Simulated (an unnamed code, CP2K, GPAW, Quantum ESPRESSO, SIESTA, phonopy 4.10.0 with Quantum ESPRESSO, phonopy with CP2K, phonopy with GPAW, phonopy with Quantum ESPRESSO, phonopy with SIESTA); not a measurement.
## BiAs (Pm-3m): zone-centre modes from displaced atoms

Aim: the zone-centre modes of BiAs (Pm-3m) from the forces on displaced atoms, in more than one program.

Program: Quantum ESPRESSO 7.5. Level of theory: DFT LDA, scalar-relativistic, plane waves, JTH PAW pseudopotentials (first level). Results are calculated unless marked as measured.

The structure was built from a prototype and need not be the compound's stable phase.

## (1) The starting structure

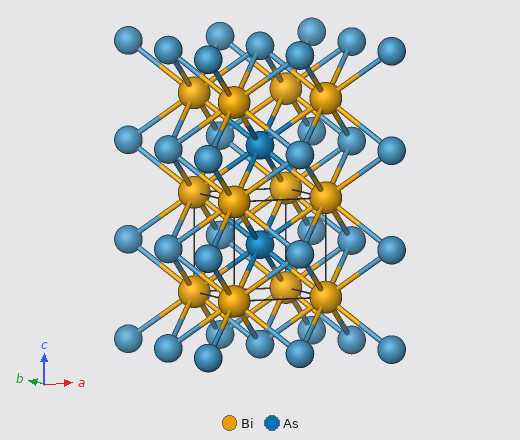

The starting structure, seen slightly off an axis (bismuth orange, arsenic blue). 1×1×2 cells are drawn. Some periodic images of atoms are drawn too.

## (2) A probe with smearing

A cheap run with smearing and empty bands tells whether the crystal has a gap, which sets the smearing width and the k meshes later on.

This step: DFT LDA, scalar-relativistic, plane waves, PAW; PAW set soft_1 (unnamed code).

Input file input.yaml:

```yaml
crystal:
  lattice:
    - [3.69874, 0.0, 0.0]
    - [0.0, 3.69874, 0.0]
    - [0.0, 0.0, 3.69874]
  atoms:
    - { symbol: Bi, position: [0.0, 0.0, 0.0] }
    - { symbol: As, position: [0.5, 0.5, 0.5] }
kpoints:
  mp_grid: { grid: [6, 6, 6] }
hamiltonian:
  xc: lda
  pseudopotentials: { kind: paw, paw: { folder: soft_1 }, xc_functional: pbe }
scf:
  occupations: { method: gaussian, width: 0.1 }
output:
  forces: true
  stress: true
  eigenvalues: true
```

The run is started by

```
dft run input.yaml --threads 4 --pin off --max-ram 9216MiB --backend cpu --events-out ev --progress --plain --runs-dir out
```

Numbers of over 12 decimals in the logs are rounded to 6 here.

Output:

```text
Engine: dft, x86_64-unknown-linux-gnu
Pseudopotentials: kind: paw
Pseudopotential: Bi, paw, valence charge 15, recommended cutoff 420 eV (normal), soft_1/Bi.paw
Pseudopotential: As, paw, valence charge 15, recommended cutoff 420 eV (normal), soft_1/As.paw
Functional definition: SPW92
  exchange = slater_x
  correlation = pw_c
Crystal: 2 atoms, lattice volume = 50.601 Å³
Basis set: ecut = 420 eV, 1021 PW (Γ)
Bands: 19, of which v1, the nominal top of the filled ones, is band 15 counted from 1 (14 counted from 0)
Symmetry: 48 space group operations
Space group: Pm-3m (ITA 221), of the structure as read, at distance tolerance 3.7e-5 Å
k-points: 20 of 216
Non-local potential: Bi, projectors of the file, l = 0: 2, l = 1: 2, l = 2: 2, l = 3: 1
Non-local potential: As, projectors of the file, l = 0: 2, l = 1: 2, l = 2: 3, l = 3: 1
[...]
E_ewald      = -3187.795326
  E_core_change = 2.070408  (= ΣΔE_core)
  E_smearing   = -0.009002  (= −TS)
  E_closure    = 0.000000  (closes the sum)
  Σ components = -16861.001092   (vs F -16861.001092, Δ=0.00e0)
--- Forces (eV/Å), atoms counted from 1 ---
  atom   1  Bi    -0.00000000     0.00000000     0.00000000
  atom   2  As    -0.00000000     0.00000000     0.00000000
  max |Σ_I F_I| component: 1.10e-30 eV/Å
--- Stress (GPa, compression-positive) ---
       -4.778336       0.000000       0.000000
        0.000000      -4.778336       0.000000
        0.000000       0.000000      -4.778336
  P = ⅓ Tr σ = -4.7783 GPa (-47.783 kbar)
--- Band table (eV; the first three rows and the last of 20) ---
  k-point 0: bands = [... 11 lower, 3.4791, 9.3309, 9.3309, 9.3309, 15.1739, 15.1739, 16.6043, 16.6043]
  k-point 1: bands = [... 11 lower, 2.8985, 9.0828, 9.6454, 9.6454, 14.8931, 15.4179, 15.8079, 15.8079]
  k-point 2: bands = [... 11 lower, 1.4410, 9.3571, 10.5449, 10.5449, 12.5191, 14.0669, 14.0669, 16.1325]
  k-point 19: bands = [... 11 lower, 1.7140, 8.7063, 8.7063, 8.7063, 8.7377, 8.7377, 8.7377, 25.9581]
[key lines of the parts left out:]
SCF converged after 7 iterations
Free energy (F): -16861.001092 eV
Fermi energy:    11.227519 eV
```

The job ended after 0.84 s (4 threads of Intel Xeon at 2.70GHz, shared host; peak memory 0.33 GiB; 1.9 s of CPU time).

Worked out from the results:

```
pressure          : -4.778 GPa
volume per atom   : 25.30 Å³
gap on the k-mesh : 0 eV
```

No gap opens on this mesh, so smearing is kept; the start stands at -4.8 GPa.

## (3) The level's own cell, Quantum ESPRESSO LDA

A level has its own equilibrium cell, which is sought here; levels that aren't relaxed below take the first one's cell. Plane waves with JTH PAW potentials: the basis doesn't move with the atoms and converges with the cutoff.

This step: DFT LDA, scalar-relativistic, plane waves, JTH PAW pseudopotentials (Quantum ESPRESSO 7.5).

Input file relax.py:

```python
import os
import numpy as np
from ase.io import read, write
from ase.calculators.espresso import Espresso, EspressoProfile
from ase.constraints import FixSymmetry
from ase.optimize import BFGS
from ase.filters import FrechetCellFilter

def calculator(label):
    return Espresso(profile=EspressoProfile(command='mpirun -n 4 pw.x -nk 4', pseudo_dir=os.path.abspath('pseudo')), directory=label,
                    pseudopotentials={'Bi': 'Bi.upf', 'As': 'As.upf'}, kpts=(12, 12, 12),
                    input_data=dict(ecutwfc=54.0, ecutrho=270.0, occupations='smearing', smearing='fd', degauss=0.00735, conv_thr=1e-10,
                                    mixing_beta=0.7, electron_maxstep=200, tprnfor=True, tstress=True, disk_io='none'))

atoms = read('POSCAR')
atoms.set_constraint(FixSymmetry(atoms, symprec=1e-3))
atoms.calc = calculator('relax')
opt = BFGS(FrechetCellFilter(atoms), trajectory='relax.traj')
if not opt.run(fmax=0.002, steps=80):
    raise RuntimeError('relaxation not converged')
print('cell', atoms.cell.cellpar().round(4), 'volume per atom', round(atoms.get_volume() / len(atoms), 4))
```

Input file POSCAR:

```
Bi As
 1.0000000000000000
     3.6987399999999999    0.0000000000000000    0.0000000000000000
     0.0000000000000000    3.6987399999999999    0.0000000000000000
     0.0000000000000000    0.0000000000000000    3.6987399999999999
 Bi  As 
   1   1
Direct
  0.0000000000000000  0.0000000000000000  0.0000000000000000
  0.5000000000000000  0.5000000000000000  0.5000000000000000
```

The run is started by

```
python relax.py
```

Output:

```text
[clock times left out]
Step          Energy          fmax
BFGS:    0   -16793.955513        0.854584
BFGS:    1   -16793.981725        0.675495
BFGS:    2   -16794.017456        0.080377
BFGS:    3   -16794.018698        0.006369
BFGS:    4   -16794.018657        0.000064
cell [ 3.6007  3.6007  3.6007 90.     90.     90.    ] volume per atom 23.3419
```

Step by step:

| step | energy less that of the first step (eV) | volume (Å³) |
| --- | --- | --- |
| 1 | 0.0000 | 50.60 |
| 2 | -0.0262 | 49.68 |
| 3 | -0.0619 | 46.37 |
| 4 | -0.0632 | 46.71 |
| 5 | -0.0631 | 46.68 |

| conventional cell, symmetrised | before | after | change |
| --- | --- | --- | --- |
| a (Å) | 3.699 | 3.601 | -2.7 % |
| b (Å) | 3.699 | 3.601 | -2.7 % |
| c (Å) | 3.699 | 3.601 | -2.7 % |
| volume (Å³/atom) | 25.30 | 23.34 | -7.7 % |

The relaxed structure:

```
CELL_PARAMETERS angstrom
3.60072 0.00000 0.00000
0.00000 3.60072 0.00000
0.00000 0.00000 3.60072
ATOMIC_POSITIONS crystal
Bi 0.00000 0.00000 0.00000
As 0.50000 0.50000 0.50000
```

Worked out from the results:

```
volume per atom : 23.34 Å³
```

The cutoff is raised for this step, since the stress converges more slowly than the forces and a low one would shrink the cell.

## (4) Forces on displaced atoms, Quantum ESPRESSO LDA (own cell)

At the zone centre all cells move alike, so single atoms of the unit cell are moved, by 0.02 Å along the few directions that symmetry leaves unlike.

Input file forces.py:

```python
import os
import numpy as np
from ase.io import read, write
from ase.calculators.espresso import Espresso, EspressoProfile
from glob import glob

def calculator(label):
    return Espresso(profile=EspressoProfile(command='mpirun -n 4 pw.x -nk 4', pseudo_dir=os.path.abspath('pseudo')), directory=label,
                    pseudopotentials={'Bi': 'Bi.upf', 'As': 'As.upf'}, kpts=(12, 12, 12),
                    input_data=dict(ecutwfc=40.0, ecutrho=200.0, occupations='smearing', smearing='fd', degauss=0.00735, conv_thr=1e-10,
                                    mixing_beta=0.7, electron_maxstep=200, tprnfor=True, tstress=False, disk_io='none'))

forces = []
for name in sorted(glob('POSCAR-*')):
    atoms = read(name, format='vasp')
    atoms.calc = calculator(name.replace('POSCAR', 'disp'))
    forces.append(atoms.get_forces())
    print(name, 'energy', round(atoms.get_potential_energy(), 6), 'eV  largest force', round(float(abs(forces[-1]).max()), 5), 'eV/A', flush=True)
np.save('forces.npy', np.array(forces))
```

Input file POSCAR:

```
Bi As
 1.0000000000000000
     3.6007158000000010    0.0000000000000000    0.0000000000000000
     0.0000000000000000    3.6007158000000010    0.0000000000000000
     0.0000000000000000    0.0000000000000000    3.6007158000000010
 Bi  As 
   1   1
Direct
  0.0000000000000000  0.0000000000000000  0.0000000000000000
  0.5000000000000000  0.5000000000000000  0.5000000000000000
```

Input file displace.py:

```python
import phonopy
from phonopy.interface.calculator import read_crystal_structure, write_supercells_with_displacements

cell, info = read_crystal_structure('POSCAR', interface_mode='vasp')
ph = phonopy.Phonopy(cell, supercell_matrix=[1, 1, 1], primitive_matrix='P')
ph.generate_displacements(distance=0.02)
write_supercells_with_displacements('vasp', ph.supercell, ph.supercells_with_displacements)
ph.save('phonopy_disp.yaml')
print(len(ph.supercells_with_displacements), 'displaced supercells of', len(ph.supercell), 'atoms')
```

The run is started by

```
python displace.py
python forces.py
```

Output:

```text
POSCAR-001 energy -16793.992877 eV  largest force 0.00508 eV/A
POSCAR-002 energy -16793.992877 eV  largest force 0.00487 eV/A
```

The largest force component is 0.0051 eV/Å; forces this small want a tight SCF. The forces are taken at 40 Ry, well under the cutoff of the relaxation, so they carry a larger basis error.

## (5) Force constants by phonopy, Quantum ESPRESSO LDA (own cell)

Forces over shifts give the constants, symmetry fills in the rest, and the drift of the forces is removed so that the acoustic modes vanish at Γ.

Input file phonons.py:

```python
import numpy as np
import phonopy

ph = phonopy.load('phonopy_disp.yaml', produce_fc=False, is_nac=False)
f = np.load('forces.npy')
ph.forces = f - f.mean(axis=1, keepdims=True)
ph.produce_force_constants()
ph.symmetrize_force_constants()
ph.run_qpoints([[0, 0, 0]])
print('THz', np.round(ph.qpoints.frequencies[0], 3))
ph.set_irreps([0, 0, 0], degeneracy_tolerance=0.05)
ph.show_irreps()
```

The run is started by

```
python phonons.py
```

Output:

```text
THz [-0.   -0.    0.    1.05  1.05  1.05]

-------------------------------
  Irreducible representations
-------------------------------
q-point: [0. 0. 0.]
Point group: m-3m
Point group at q-point: m-3m

Original rotation matrices:

     1         2         3         4         5         6
 --------  --------  --------  --------  --------  --------
  1  0  0  -1  0  0   0 -1  0   0  1  0  -1  0  0   1  0  0
  0  1  0   0 -1  0   1  0  0  -1  0  0   0 -1  0   0  1  0
  0  0  1   0  0 -1   0  0  1   0  0 -1   0  0  1   0  0 -1

     7         8         9        10        11        12
 --------  --------  --------  --------  --------  --------
  0  1  0   0 -1  0   1  0  0  -1  0  0   0 -1  0   0  1  0
 -1  0  0   1  0  0   0 -1  0   0  1  0  -1  0  0   1  0  0
  0  0  1   0  0 -1   0  0 -1   0  0  1   0  0 -1   0  0  1

    13        14        15        16        17        18
 --------  --------  --------  --------  --------  --------
 -1  0  0   1  0  0   0  1  0   0 -1  0   0  0  1   0  0 -1
  0  1  0   0 -1  0   1  0  0  -1  0  0   1  0  0  -1  0  0
  0  0 -1   0  0  1   0  0 -1   0  0  1   0  1  0   0 -1  0

    19        20        21        22        23        24
 --------  --------  --------  --------  --------  --------
  0  0  1   0  0 -1   0  0  1   0  0 -1   0  0  1   0  0 -1
  0 -1  0   0  1  0  -1  0  0   1  0  0   0  1  0   0 -1  0
  1  0  0  -1  0  0   0 -1  0   0  1  0  -1  0  0   1  0  0

    25        26        27        28        29        30
 --------  --------  --------  --------  --------  --------
  0  0 -1   0  0  1   0  0 -1   0  0  1   0  0 -1   0  0  1
  1  0  0  -1  0  0   0 -1  0   0  1  0  -1  0  0   1  0  0
  0 -1  0   0  1  0  -1  0  0   1  0  0   0  1  0   0 -1  0

    31        32        33        34        35        36
 --------  --------  --------  --------  --------  --------
  0  0 -1   0  0  1   0  1  0   0 -1  0   1  0  0  -1  0  0
[...]
37        38        39        40        41        42
 --------  --------  --------  --------  --------  --------
[...]
43        44        45        46        47        48
 --------  --------  --------  --------  --------  --------
[...]
Transformation matrix:

 1.000  0.000  0.000
 0.000  1.000  0.000
 0.000  0.000  1.000

Rotation matrices after transformation matrix:

     E         i        C4        S4       C4^2       sgh
 --------  --------  --------  --------  --------  --------
[...]
C4        S4       C4^2       sgh       C2        sgd
 --------  --------  --------  --------  --------  --------
[...]
C4^2       sgh       C2        sgd       C3        S6
 --------  --------  --------  --------  --------  --------
[...]
C2        sgd       C3        S6        C4        S4
 --------  --------  --------  --------  --------  --------
[...]
C3        S6        C2        sgd       C3        S6
 --------  --------  --------  --------  --------  --------
[...]
C4        S4        C3        S6        C4        S4
 --------  --------  --------  --------  --------  --------
[...]
0  1  0   0 -1  0   0  0  1   0  0 -1   0  0  1   0  0 -1
  1  0  0  -1  0  0   1  0  0  -1  0  0   0 -1  0   0  1  0

    C3        S6        C2        sgd       C3        S6
 --------  --------  --------  --------  --------  --------
  0 -1  0   0  1  0  -1  0  0   1  0  0   0 -1  0   0  1  0
  0  0  1   0  0 -1   0  0  1   0  0 -1   0  0 -1   0  0  1
 -1  0  0   1  0  0   0  1  0   0 -1  0   1  0  0  -1  0  0

    C2        sgd       C3        S6        C4        S4
 --------  --------  --------  --------  --------  --------
 -1  0  0   1  0  0   0  1  0   0 -1  0   1  0  0  -1  0  0
  0  0 -1   0  0  1   0  0 -1   0  0  1   0  0 -1   0  0  1
  0 -1  0   0  1  0  -1  0  0   1  0  0   0  1  0   0 -1  0

Character table:

  1 (  -0.000): T1u
    ( 3,   0.0) ( 3, 180.0) ( 1,   0.0) ( 1, 180.0) ( 1, 180.0) ( 1,   0.0)
    ( 1,   0.0) ( 1, 180.0) ( 1, 180.0) ( 1,   0.0) ( 1, 180.0) ( 1,   0.0)
    ( 1, 180.0) ( 1,   0.0) ( 1, 180.0) ( 1,   0.0) ( 0,   0.0) ( 0,   0.0)
    ( 1, 180.0) ( 1,   0.0) ( 0,   0.0) ( 0,   0.0) ( 1,   0.0) ( 1, 180.0)
    ( 0,   0.0) ( 0,   0.0) ( 1, 180.0) ( 1,   0.0) ( 0,   0.0) ( 0,   0.0)
    ( 1,   0.0) ( 1, 180.0) ( 0,   0.0) ( 0,   0.0) ( 1,   0.0) ( 1, 180.0)
    ( 0,   0.0) ( 0,   0.0) ( 1, 180.0) ( 1,   0.0) ( 0,   0.0) ( 0,   0.0)
    ( 1, 180.0) ( 1,   0.0) ( 0,   0.0) ( 0,   0.0) ( 1,   0.0) ( 1, 180.0)

  4 (   1.050): T1u
    ( 3,   0.0) ( 3, 180.0) ( 1,   0.0) ( 1, 180.0) ( 1, 180.0) ( 1,   0.0)
    ( 1,   0.0) ( 1, 180.0) ( 1, 180.0) ( 1,   0.0) ( 1, 180.0) ( 1,   0.0)
    ( 1, 180.0) ( 1,   0.0) ( 1, 180.0) ( 1,   0.0) ( 0,   0.0) ( 0,   0.0)
    ( 1, 180.0) ( 1,   0.0) ( 0,   0.0) ( 0,   0.0) ( 1,   0.0) ( 1, 180.0)
    ( 0,   0.0) ( 0,   0.0) ( 1, 180.0) ( 1,   0.0) ( 0,   0.0) ( 0,   0.0)
    ( 1,   0.0) ( 1, 180.0) ( 0,   0.0) ( 0,   0.0) ( 1,   0.0) ( 1, 180.0)
    ( 0,   0.0) ( 0,   0.0) ( 1, 180.0) ( 1,   0.0) ( 0,   0.0) ( 0,   0.0)
    ( 1, 180.0) ( 1,   0.0) ( 0,   0.0) ( 0,   0.0) ( 1,   0.0) ( 1, 180.0)
```

Numbers from this step:

* highest optical zone-centre mode (no LO-TO term): 35.04 cm⁻¹
* lowest optical zone-centre mode: 35.04 cm⁻¹

No LO-TO term; unit eigenvectors of the mass-weighted matrix. Modes at Γ, with each element's share of the kinetic energy:

| mode | frequency (cm⁻¹) | symmetry | Bi % | As % |
| --- | --- | --- | --- | --- |
| 1 | 0.0 | T1u | 74 | 26 |
| 2 | 0.0 | T1u | 74 | 26 |
| 3 | 0.0 | T1u | 74 | 26 |
| 4 | 35.0 | T1u | 26 | 74 |
| 5 | 35.0 | T1u | 26 | 74 |
| 6 | 35.0 | T1u | 26 | 74 |

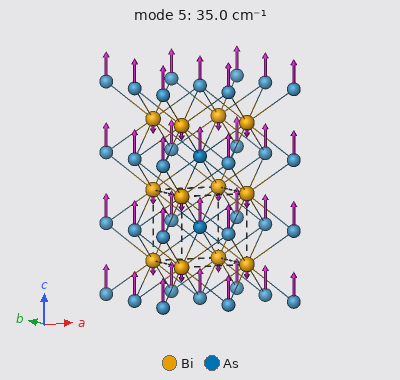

Displacement patterns of mode 5 at Γ; arrows are exaggerated. 1×1×2 cells are drawn. Some periodic images of atoms are drawn too.

The lowest optical mode at Γ lies at 35 cm⁻¹.

## (6) Relaxing the cell, GPAW LDA

A level has its own equilibrium cell, which is sought here; levels that aren't relaxed below take the first one's cell. Plane waves don't move with the atoms and converge with the cutoff; the PAW setups add fixed atomic parts.

This step: DFT LDA, scalar-relativistic, plane waves, GPAW PAW setups (GPAW 26.7.0).

Input file relax.py:

```python
import os
import numpy as np
from ase.io import read, write
from gpaw import GPAW, PW, FermiDirac
from ase.constraints import FixSymmetry
from ase.optimize import BFGS
from ase.filters import FrechetCellFilter

def calculator(label):
    return GPAW(mode=PW(650), xc='LDA', kpts={'size': (12, 12, 12), 'gamma': True}, occupations=FermiDirac(0.1),
                convergence={'forces': 1e-4, 'density': 1e-7}, maxiter=200, txt=label + '.txt')

atoms = read('POSCAR')
atoms.set_constraint(FixSymmetry(atoms, symprec=1e-3))
atoms.calc = calculator('relax')
opt = BFGS(FrechetCellFilter(atoms), trajectory='relax.traj')
if not opt.run(fmax=0.002, steps=80):
    raise RuntimeError('relaxation not converged')
print('cell', atoms.cell.cellpar().round(4), 'volume per atom', round(atoms.get_volume() / len(atoms), 4))
```

POSCAR is that of step 4.

The run is started by

```
mpirun -n 4 gpaw python relax.py
```

Output:

```text
[clock times left out]
Step          Energy          fmax
BFGS:    0      -10.383344        0.026628
BFGS:    1      -10.383378        0.019959
BFGS:    2      -10.383424        0.000056
cell [ 3.6035  3.6035  3.6035 90.     90.     90.    ] volume per atom 23.3952
cell [ 3.6035  3.6035  3.6035 90.     90.     90.    ] volume per atom 23.3952
cell [ 3.6035  3.6035  3.6035 90.     90.     90.    ] volume per atom 23.3952
cell [ 3.6035  3.6035  3.6035 90.     90.     90.    ] volume per atom 23.3952
```

Little changed from the start: no atom moved by 0.005 Å and no cell edge by 0.1 %.

Worked out from the results:

```yaml
volume_per_atom: 23.40 Å³
```

Its volume is 0.2 % above that of the first level. The cutoff is raised for this step, since the stress converges more slowly than the forces and a low one would shrink the cell.

## (7) Displaced cells, GPAW LDA (own cell)

Input file forces.py:

```python
import os
import numpy as np
from ase.io import read, write
from gpaw import GPAW, PW, FermiDirac
from glob import glob
from ase.parallel import parprint, world

def calculator(label):
    return GPAW(mode=PW(500), xc='LDA', kpts={'size': (12, 12, 12), 'gamma': True}, occupations=FermiDirac(0.1),
                convergence={'forces': 1e-4, 'density': 1e-7}, maxiter=200, txt=label + '.txt')

forces = []
for name in sorted(glob('POSCAR-*')):
    atoms = read(name, format='vasp')
    atoms.calc = calculator(name.replace('POSCAR', 'disp'))
    forces.append(atoms.get_forces())
    parprint(name, 'energy', round(atoms.get_potential_energy(), 6), 'eV  largest force', round(float(abs(forces[-1]).max()), 5), 'eV/A', flush=True)
if world.rank == 0:
    np.save('forces.npy', np.array(forces))
```

Input file POSCAR:

```
Bi As
 1.0000000000000000
     3.6034512999999992    0.0000000000000000    0.0000000000000000
     0.0000000000000000    3.6034512999999992    0.0000000000000000
     0.0000000000000000    0.0000000000000000    3.6034512999999992
 Bi  As 
   1   1
Direct
  0.0000000000000000  0.0000000000000000  0.0000000000000000
  0.5000000000000000  0.5000000000000000  0.5000000000000000
```

displace.py is that of step 4.

The run is started by

```
python displace.py
mpirun -n 4 gpaw python forces.py
```

Output:

```text
POSCAR-001 energy -10.360305 eV  largest force 0.00357 eV/A
POSCAR-002 energy -10.360305 eV  largest force 0.00357 eV/A
```

Worked out from the results:

```
net force left over, by displaced cell : 0, 0 eV/Å
```

The largest force component is 0.0036 eV/Å; forces this small want a tight SCF.

(Continued in part 2 of 3.)

[Host names and launcher messages were left out of these logs when they were recorded.]

[Logs are printed without paths, hosts, clocks, repeated set-up lines and the standing remarks that a program may print on its own settings, such as how far it seeks lower states.]

[Hosts, paths, dates, database ids (printed as entryN), source tags and the programs' standing remarks are cut or masked in the printed files.]
